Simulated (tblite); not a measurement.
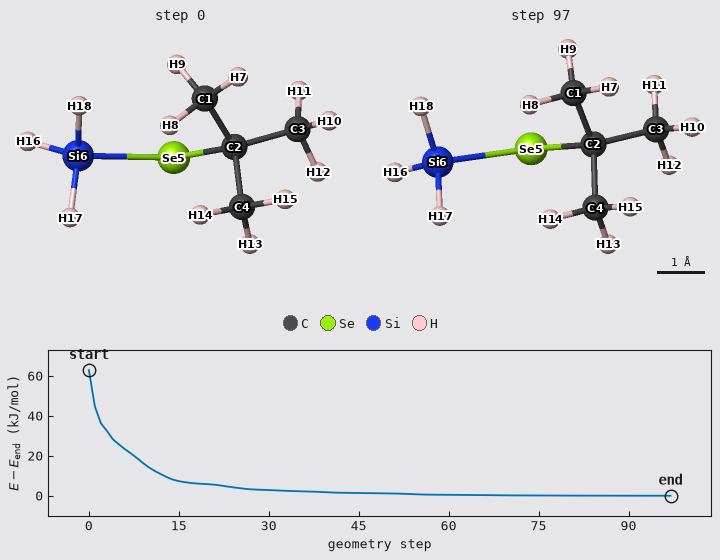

First and last geometry of a relaxation of C$_{4}$H$_{12}$SeSi, with the history of the run. The picture is a ball-and-stick view, seen face on.

Theory: tblite 0.8.0, GFN2-xTB geometry optimisation, gas phase. 

> What do the curves and the structures tell?

It converged. The atom that moves furthest after the best rigid fit is H9 (0.77 Å). Largest moves by element: H 0.77 Å, C 0.26 Å, Se 0.20 Å, Si 0.14 Å. Near-neighbour distances that change, for instance: C2–Se5 1.946 → 2.042 Å, C1–H8 1.126 → 1.089 Å, C2–C3 1.488 → 1.522 Å, C4–H15 1.123 → 1.090 Å. Bond angles that change, for instance: Se5–Si6–H16 112.6° → 103.4°, C3–C2–Se5 113.3° → 105.6°, C2–C1–H8 105.0° → 111.1°. Among other motions, groups turn about Se5–Si6 by about 25°. After 97 geometry steps the energy has fallen by 62.9 kJ/mol.

Run time: the GFN2-xTB geometry optimisation behind this (18 atoms in its input) took 0.72 s (wall time) on one thread of Arm Neoverse V1, with a peak memory of 0.18 GiB. The host was shared with other jobs, which can slow a run.
